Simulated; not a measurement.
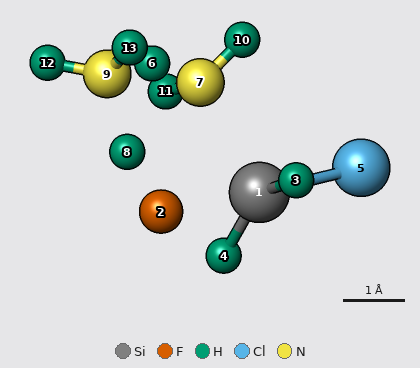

Figure 1. The structure as given in the input (ball-and-stick view, seen at a tilt; atoms are numbered from 1 in the order of the input). Bond lengths as drawn: Cl–Si 2.08 Å, H–N 1.01 Å and H–Si 1.45 Å.

## Molecular dynamics of SiN2H8ClF (part 1 of 3)

SiN2H8ClF, computed with UKS PBE0/STO-3G.

It belongs to a series of runs on one base structure; here: dynamics from the start. Figures and captions count atoms from 1; the log counts them from 0 in places.

### Output
```
Engine: dft, aarch64-unknown-linux-gnu
Functional definition: PBE0
  parameter a = 0.25
  parameter kappa = 0.804
  parameter beta = 0.06672455060314922
  exchange = (1 - a)*pbe_x(kappa = kappa, mu = beta*pi^2/3) + a*exact_x
  correlation = pbe_c(beta = beta)
564 factors; integrals over basis functions are off by at most 1.2e-5 eV
mean field evaluation 1: about -25906.0712 eV, gradient 1.9e1 eV
mean field evaluation 2: about -25906.9901 eV, gradient 1.6e1 eV
mean field evaluation 4: about -25908.7097 eV, gradient 7.4e-1 eV
mean field evaluation 8: about -25908.7040 eV, gradient 3.1e-3 eV
mean field -25908.70401967 eV, -952.1273111725 hartree, gradient 5.2e-6 eV, S^2 0.000000; 0 other end points of the search recorded, 0 dependent functions left out
the calculation of the forces begins
reference -25908.70404001 eV, -952.1273119198 hartree; 31, 31 occupied and 10, 10 virtual orbitals, 564 factors
md step     0: t =     0.00 fs  T =   300.0 K  F+E_penalty+E_count = -25908.70401967 eV  E_kin = 0.426558 eV  conserved = -25908.27746167 eV  (25 SCF iters)
these checks for a lower state are left out or cut short: starts, cluster_reference, orbital_swaps, neighbouring_geometries, increment
564 factors; integrals over basis functions are off by at most 1.1e-5 eV
mean field evaluation 16: about -25908.7517 eV, gradient 5.4e-3 eV
mean field -25908.74232564 eV, -952.1287188909 hartree, gradient 1.5e-5 eV, S^2 0.000000; 0 other end points of the search recorded, 0 dependent functions left out
the calculation of the forces begins
reference -25908.74234596 eV, -952.1287196377 hartree; 31, 31 occupied and 10, 10 virtual orbitals, 564 factors
md step     1: t =     0.50 fs  T =   326.4 K  F+E_penalty+E_count = -25908.74232564 eV  E_kin = 0.464074 eV  conserved = -25908.27825167 eV  (26 SCF iters)
[... from here on the SCF iterations and repeated set-up lines of each step are left out, up to the last step ...]
md step     2: t =     1.00 fs  T =   361.8 K  F+E_penalty+E_count = -25908.79358323 eV  E_kin = 0.514418 eV  conserved = -25908.27916545 eV  (28 SCF iters)
md step     3: t =     1.50 fs  T =   396.1 K  F+E_penalty+E_count = -25908.84295423 eV  E_kin = 0.563150 eV  conserved = -25908.27980411 eV  (27 SCF iters)
md step     4: t =     2.00 fs  T =   422.0 K  F+E_penalty+E_count = -25908.87991493 eV  E_kin = 0.600073 eV  conserved = -25908.27984191 eV  (27 SCF iters)
md step     5: t =     2.50 fs  T =   438.9 K  F+E_penalty+E_count = -25908.90328206 eV  E_kin = 0.624037 eV  conserved = -25908.27924506 eV  (28 SCF iters)
md step     6: t =     3.00 fs  T =   452.6 K  F+E_penalty+E_count = -25908.92180743 eV  E_kin = 0.643489 eV  conserved = -25908.27831832 eV  (28 SCF iters)
md step     7: t =     3.50 fs  T =   472.7 K  F+E_penalty+E_count = -25908.94962570 eV  E_kin = 0.672087 eV  conserved = -25908.27753889 eV  (27 SCF iters)
md step     8: t =     4.00 fs  T =   507.5 K  F+E_penalty+E_count = -25908.99898613 eV  E_kin = 0.721661 eV  conserved = -25908.27732548 eV  (28 SCF iters)
md step     9: t =     4.50 fs  T =   559.8 K  F+E_penalty+E_count = -25909.07377083 eV  E_kin = 0.795893 eV  conserved = -25908.27787828 eV  (27 SCF iters)
md step    10: t =     5.00 fs  T =   624.1 K  F+E_penalty+E_count = -25909.16641577 eV  E_kin = 0.887321 eV  conserved = -25908.27909496 eV  (27 SCF iters)
md step    11: t =     5.50 fs  T =   688.5 K  F+E_penalty+E_count = -25909.25957125 eV  E_kin = 0.979013 eV  conserved = -25908.28055813 eV  (26 SCF iters)
md step    12: t =     6.00 fs  T =   739.2 K  F+E_penalty+E_count = -25909.33261563 eV  E_kin = 1.050991 eV  conserved = -25908.28162432 eV  (26 SCF iters)
md step    13: t =     6.50 fs  T =   766.4 K  F+E_penalty+E_count = -25909.37144037 eV  E_kin = 1.089750 eV  conserved = -25908.28169009 eV  (26 SCF iters)
md step    14: t =     7.00 fs  T =   771.3 K  F+E_penalty+E_count = -25909.37730655 eV  E_kin = 1.096709 eV  conserved = -25908.28059723 eV  (26 SCF iters)
md step    15: t =     7.50 fs  T =   766.5 K  F+E_penalty+E_count = -25909.36878509 eV  E_kin = 1.089905 eV  conserved = -25908.27888017 eV  (26 SCF iters)
md step    16: t =     8.00 fs  T =   770.9 K  F+E_penalty+E_count = -25909.37354929 eV  E_kin = 1.096090 eV  conserved = -25908.27745895 eV  (26 SCF iters)
md step    17: t =     8.50 fs  T =   800.0 K  F+E_penalty+E_count = -25909.41450279 eV  E_kin = 1.137497 eV  conserved = -25908.27700576 eV  (26 SCF iters)
md step    18: t =     9.00 fs  T =   859.1 K  F+E_penalty+E_count = -25909.49917358 eV  E_kin = 1.221484 eV  conserved = -25908.27768911 eV  (25 SCF iters)
md step    19: t =     9.50 fs  T =   940.4 K  F+E_penalty+E_count = -25909.61648173 eV  E_kin = 1.337135 eV  conserved = -25908.27934667 eV  (26 SCF iters)
md step    20: t =    10.00 fs  T =  1025.3 K  F+E_penalty+E_count = -25909.73935240 eV  E_kin = 1.457880 eV  conserved = -25908.28147233 eV  (26 SCF iters)
md step    21: t =    10.50 fs  T =  1090.1 K  F+E_penalty+E_count = -25909.83314422 eV  E_kin = 1.549966 eV  conserved = -25908.28317871 eV  (26 SCF iters)
md step    22: t =    11.00 fs  T =  1115.4 K  F+E_penalty+E_count = -25909.86958252 eV  E_kin = 1.585947 eV  conserved = -25908.28363567 eV  (26 SCF iters)
md step    23: t =    11.50 fs  T =  1095.0 K  F+E_penalty+E_count = -25909.83955654 eV  E_kin = 1.556912 eV  conserved = -25908.28264428 eV  (26 SCF iters)
md step    24: t =    12.00 fs  T =  1038.0 K  F+E_penalty+E_count = -25909.75660423 eV  E_kin = 1.475910 eV  conserved = -25908.28069399 eV  (26 SCF iters)
md step    25: t =    12.50 fs  T =   964.6 K  F+E_penalty+E_count = -25909.64999119 eV  E_kin = 1.371463 eV  conserved = -25908.27852820 eV  (27 SCF iters)
md step    26: t =    13.00 fs  T =   897.6 K  F+E_penalty+E_count = -25909.55303097 eV  E_kin = 1.276196 eV  conserved = -25908.27683510 eV  (27 SCF iters)
md step    27: t =    13.50 fs  T =   855.4 K  F+E_penalty+E_count = -25909.49223446 eV  E_kin = 1.216197 eV  conserved = -25908.27603697 eV  (26 SCF iters)
md step    28: t =    14.00 fs  T =   846.8 K  F+E_penalty+E_count = -25909.48030028 eV  E_kin = 1.204002 eV  conserved = -25908.27629825 eV  (28 SCF iters)
md step    29: t =    14.50 fs  T =   869.1 K  F+E_penalty+E_count = -25909.51333304 eV  E_kin = 1.235793 eV  conserved = -25908.27754045 eV  (27 SCF iters)
md step    30: t =    15.00 fs  T =   909.2 K  F+E_penalty+E_count = -25909.57217039 eV  E_kin = 1.292739 eV  conserved = -25908.27943149 eV  (26 SCF iters)
md step    31: t =    15.50 fs  T =   947.0 K  F+E_penalty+E_count = -25909.62787610 eV  E_kin = 1.346492 eV  conserved = -25908.28138419 eV  (26 SCF iters)
md step    32: t =    16.00 fs  T =   962.4 K  F+E_penalty+E_count = -25909.65110900 eV  E_kin = 1.368403 eV  conserved = -25908.28270626 eV  (26 SCF iters)
md step    33: t =    16.50 fs  T =   942.6 K  F+E_penalty+E_count = -25909.62312061 eV  E_kin = 1.340288 eV  conserved = -25908.28283261 eV  (25 SCF iters)
md step    34: t =    17.00 fs  T =   887.9 K  F+E_penalty+E_count = -25909.54412517 eV  E_kin = 1.262458 eV  conserved = -25908.28166759 eV  (25 SCF iters)
md step    35: t =    17.50 fs  T =   812.0 K  F+E_penalty+E_count = -25909.43426593 eV  E_kin = 1.154558 eV  conserved = -25908.27970776 eV  (26 SCF iters)
md step    36: t =    18.00 fs  T =   736.7 K  F+E_penalty+E_count = -25909.32537705 eV  E_kin = 1.047465 eV  conserved = -25908.27791228 eV  (26 SCF iters)
md step    37: t =    18.50 fs  T =   681.2 K  F+E_penalty+E_count = -25909.24579918 eV  E_kin = 0.968514 eV  conserved = -25908.27728479 eV  (25 SCF iters)
md step    38: t =    19.00 fs  T =   652.1 K  F+E_penalty+E_count = -25909.20528577 eV  E_kin = 0.927168 eV  conserved = -25908.27811821 eV  (24 SCF iters)
md step    39: t =    19.50 fs  T =   640.9 K  F+E_penalty+E_count = -25909.19088118 eV  E_kin = 0.911237 eV  conserved = -25908.27964426 eV  (26 SCF iters)
md step    40: t =    20.00 fs  T =   631.4 K  F+E_penalty+E_count = -25909.17850314 eV  E_kin = 0.897823 eV  conserved = -25908.28067995 eV  (26 SCF iters)
md step    41: t =    20.50 fs  T =   612.0 K  F+E_penalty+E_count = -25909.15080719 eV  E_kin = 0.870209 eV  conserved = -25908.28059779 eV  (25 SCF iters)
md step    42: t =    21.00 fs  T =   582.1 K  F+E_penalty+E_count = -25909.10725141 eV  E_kin = 0.827676 eV  conserved = -25908.27957545 eV  (26 SCF iters)
md step    43: t =    21.50 fs  T =   551.3 K  F+E_penalty+E_count = -25909.06209774 eV  E_kin = 0.783887 eV  conserved = -25908.27821121 eV  (26 SCF iters)
md step    44: t =    22.00 fs  T =   533.5 K  F+E_penalty+E_count = -25909.03563620 eV  E_kin = 0.758576 eV  conserved = -25908.27706011 eV  (26 SCF iters)
md step    45: t =    22.50 fs  T =   540.6 K  F+E_penalty+E_count = -25909.04513736 eV  E_kin = 0.768608 eV  conserved = -25908.27652984 eV  (26 SCF iters)
md step    46: t =    23.00 fs  T =   577.7 K  F+E_penalty+E_count = -25909.09828153 eV  E_kin = 0.821469 eV  conserved = -25908.27681246 eV  (26 SCF iters)
md step    47: t =    23.50 fs  T =   641.4 K  F+E_penalty+E_count = -25909.18989661 eV  E_kin = 0.911964 eV  conserved = -25908.27793217 eV  (26 SCF iters)
md step    48: t =    24.00 fs  T =   719.0 K  F+E_penalty+E_count = -25909.30199155 eV  E_kin = 1.022350 eV  conserved = -25908.27964126 eV  (25 SCF iters)
md step    49: t =    24.50 fs  T =   792.2 K  F+E_penalty+E_count = -25909.40787040 eV  E_kin = 1.126447 eV  conserved = -25908.28142323 eV  (26 SCF iters)
md step    50: t =    25.00 fs  T =   842.5 K  F+E_penalty+E_count = -25909.48050166 eV  E_kin = 1.197944 eV  conserved = -25908.28255799 eV  (26 SCF iters)
md step    51: t =    25.50 fs  T =   858.9 K  F+E_penalty+E_count = -25909.50369237 eV  E_kin = 1.221282 eV  conserved = -25908.28241040 eV  (25 SCF iters)
md step    52: t =    26.00 fs  T =   844.3 K  F+E_penalty+E_count = -25909.48138778 eV  E_kin = 1.200499 eV  conserved = -25908.28088837 eV  (25 SCF iters)
md step    53: t =    26.50 fs  T =   815.6 K  F+E_penalty+E_count = -25909.43841727 eV  E_kin = 1.159705 eV  conserved = -25908.27871227 eV  (25 SCF iters)
md step    54: t =    27.00 fs  T =   795.9 K  F+E_penalty+E_count = -25909.40889586 eV  E_kin = 1.131720 eV  conserved = -25908.27717615 eV  (25 SCF iters)
md step    55: t =    27.50 fs  T =   801.2 K  F+E_penalty+E_count = -25909.41649393 eV  E_kin = 1.139197 eV  conserved = -25908.27729661 eV  (25 SCF iters)
md step    56: t =    28.00 fs  T =   830.2 K  F+E_penalty+E_count = -25909.45939302 eV  E_kin = 1.180460 eV  conserved = -25908.27893275 eV  (25 SCF iters)
md step    57: t =    28.50 fs  T =   866.2 K  F+E_penalty+E_count = -25909.51248848 eV  E_kin = 1.231649 eV  conserved = -25908.28083970 eV  (24 SCF iters)
md step    58: t =    29.00 fs  T =   889.0 K  F+E_penalty+E_count = -25909.54580038 eV  E_kin = 1.264057 eV  conserved = -25908.28174326 eV  (27 SCF iters)
md step    59: t =    29.50 fs  T =   887.8 K  F+E_penalty+E_count = -25909.54367853 eV  E_kin = 1.262384 eV  conserved = -25908.28129419 eV  (27 SCF iters)
md step    60: t =    30.00 fs  T =   865.7 K  F+E_penalty+E_count = -25909.51093280 eV  E_kin = 1.230917 eV  conserved = -25908.28001622 eV  (27 SCF iters)
md step    61: t =    30.50 fs  T =   834.9 K  F+E_penalty+E_count = -25909.46574515 eV  E_kin = 1.187070 eV  conserved = -25908.27867468 eV  (27 SCF iters)
md step    62: t =    31.00 fs  T =   809.1 K  F+E_penalty+E_count = -25909.42818418 eV  E_kin = 1.150392 eV  conserved = -25908.27779236 eV  (26 SCF iters)
md step    63: t =    31.50 fs  T =   797.7 K  F+E_penalty+E_count = -25909.41173963 eV  E_kin = 1.134172 eV  conserved = -25908.27756766 eV  (26 SCF iters)
md step    64: t =    32.00 fs  T =   803.0 K  F+E_penalty+E_count = -25909.41972753 eV  E_kin = 1.141739 eV  conserved = -25908.27798840 eV  (26 SCF iters)
md step    65: t =    32.50 fs  T =   820.3 K  F+E_penalty+E_count = -25909.44522932 eV  E_kin = 1.166305 eV  conserved = -25908.27892384 eV  (26 SCF iters)
md step    66: t =    33.00 fs  T =   839.1 K  F+E_penalty+E_count = -25909.47327194 eV  E_kin = 1.193151 eV  conserved = -25908.28012102 eV  (26 SCF iters)
md step    67: t =    33.50 fs  T =   846.7 K  F+E_penalty+E_count = -25909.48512425 eV  E_kin = 1.203946 eV  conserved = -25908.28117789 eV  (26 SCF iters)
md step    68: t =    34.00 fs  T =   832.2 K  F+E_penalty+E_count = -25909.46489238 eV  E_kin = 1.183308 eV  conserved = -25908.28158456 eV  (26 SCF iters)
md step    69: t =    34.50 fs  T =   792.3 K  F+E_penalty+E_count = -25909.40748307 eV  E_kin = 1.126566 eV  conserved = -25908.28091673 eV  (26 SCF iters)
md step    70: t =    35.00 fs  T =   735.4 K  F+E_penalty+E_count = -25909.32480393 eV  E_kin = 1.045648 eV  conserved = -25908.27915609 eV  (26 SCF iters)
md step    71: t =    35.50 fs  T =   681.0 K  F+E_penalty+E_count = -25909.24530964 eV  E_kin = 0.968339 eV  conserved = -25908.27697093 eV  (26 SCF iters)
md step    72: t =    36.00 fs  T =   652.3 K  F+E_penalty+E_count = -25909.20305968 eV  E_kin = 0.927455 eV  conserved = -25908.27560503 eV  (26 SCF iters)
md step    73: t =    36.50 fs  T =   662.9 K  F+E_penalty+E_count = -25909.21871034 eV  E_kin = 0.942617 eV  conserved = -25908.27609305 eV  (26 SCF iters)
md step    74: t =    37.00 fs  T =   707.6 K  F+E_penalty+E_count = -25909.28436992 eV  E_kin = 1.006088 eV  conserved = -25908.27828186 eV  (26 SCF iters)
md step    75: t =    37.50 fs  T =   763.3 K  F+E_penalty+E_count = -25909.36610745 eV  E_kin = 1.085288 eV  conserved = -25908.28081932 eV  (26 SCF iters)
md step    76: t =    38.00 fs  T =   803.0 K  F+E_penalty+E_count = -25909.42404283 eV  E_kin = 1.141782 eV  conserved = -25908.28226055 eV  (24 SCF iters)
md step    77: t =    38.50 fs  T =   810.4 K  F+E_penalty+E_count = -25909.43427849 eV  E_kin = 1.152226 eV  conserved = -25908.28205272 eV  (26 SCF iters)
md step    78: t =    39.00 fs  T =   786.0 K  F+E_penalty+E_count = -25909.39812025 eV  E_kin = 1.117547 eV  conserved = -25908.28057337 eV  (27 SCF iters)
md step    79: t =    39.50 fs  T =   744.4 K  F+E_penalty+E_count = -25909.33709006 eV  E_kin = 1.058466 eV  conserved = -25908.27862385 eV  (27 SCF iters)
md step    80: t =    40.00 fs  T =   706.0 K  F+E_penalty+E_count = -25909.28080780 eV  E_kin = 1.003836 eV  conserved = -25908.27697164 eV  (27 SCF iters)
md step    81: t =    40.50 fs  T =   688.3 K  F+E_penalty+E_count = -25909.25479435 eV  E_kin = 0.978647 eV  conserved = -25908.27614764 eV  (28 SCF iters)
md step    82: t =    41.00 fs  T =   700.1 K  F+E_penalty+E_count = -25909.27183058 eV  E_kin = 0.995448 eV  conserved = -25908.27638256 eV  (27 SCF iters)
md step    83: t =    41.50 fs  T =   738.8 K  F+E_penalty+E_count = -25909.32809251 eV  E_kin = 1.050480 eV  conserved = -25908.27761243 eV  (27 SCF iters)
md step    84: t =    42.00 fs  T =   791.0 K  F+E_penalty+E_count = -25909.40417229 eV  E_kin = 1.124676 eV  conserved = -25908.27949656 eV  (27 SCF iters)
md step    85: t =    42.50 fs  T =   836.4 K  F+E_penalty+E_count = -25909.47067571 eV  E_kin = 1.189222 eV  conserved = -25908.28145392 eV  (26 SCF iters)
md step    86: t =    43.00 fs  T =   854.5 K  F+E_penalty+E_count = -25909.49770179 eV  E_kin = 1.214967 eV  conserved = -25908.28273450 eV  (27 SCF iters)
md step    87: t =    43.50 fs  T =   832.8 K  F+E_penalty+E_count = -25909.46673950 eV  E_kin = 1.184120 eV  conserved = -25908.28261901 eV  (26 SCF iters)
md step    88: t =    44.00 fs  T =   774.1 K  F+E_penalty+E_count = -25909.38153712 eV  E_kin = 1.100717 eV  conserved = -25908.28082006 eV  (26 SCF iters)
md step    89: t =    44.50 fs  T =   698.9 K  F+E_penalty+E_count = -25909.27166049 eV  E_kin = 0.993703 eV  conserved = -25908.27795798 eV  (26 SCF iters)
md step    90: t =    45.00 fs  T =   637.5 K  F+E_penalty+E_count = -25909.18201992 eV  E_kin = 0.906425 eV  conserved = -25908.27559518 eV  (26 SCF iters)
md step    91: t =    45.50 fs  T =   614.4 K  F+E_penalty+E_count = -25909.14891990 eV  E_kin = 0.873630 eV  conserved = -25908.27528983 eV  (26 SCF iters)
md step    92: t =    46.00 fs  T =   632.9 K  F+E_penalty+E_count = -25909.17709034 eV  E_kin = 0.899869 eV  conserved = -25908.27722174 eV  (26 SCF iters)
md step    93: t =    46.50 fs  T =   673.2 K  F+E_penalty+E_count = -25909.23713179 eV  E_kin = 0.957156 eV  conserved = -25908.27997609 eV  (27 SCF iters)
md step    94: t =    47.00 fs  T =   706.4 K  F+E_penalty+E_count = -25909.28618440 eV  E_kin = 1.004333 eV  conserved = -25908.28185161 eV  (25 SCF iters)
md step    95: t =    47.50 fs  T =   711.4 K  F+E_penalty+E_count = -25909.29356788 eV  E_kin = 1.011473 eV  conserved = -25908.28209485 eV  (27 SCF iters)
md step    96: t =    48.00 fs  T =   683.8 K  F+E_penalty+E_count = -25909.25322528 eV  E_kin = 0.972233 eV  conserved = -25908.28099208 eV  (27 SCF iters)
md step    97: t =    48.50 fs  T =   633.8 K  F+E_penalty+E_count = -25909.18044827 eV  E_kin = 0.901157 eV  conserved = -25908.27929128 eV  (27 SCF iters)
md step    98: t =    49.00 fs  T =   578.9 K  F+E_penalty+E_count = -25909.10083396 eV  E_kin = 0.823139 eV  conserved = -25908.27769483 eV  (27 SCF iters)
```

Cost: the PBE0/STO-3G dynamics run behind this (13 atoms in its input) took 11 min of wall time on one thread of Arm Neoverse V1. The command was `dft run input.yaml --threads 1 --pin off --max-ram 2048MiB --backend cpu --events-out ev --progress --plain --runs-dir out`. The host was shared with other jobs. The program was a development build.
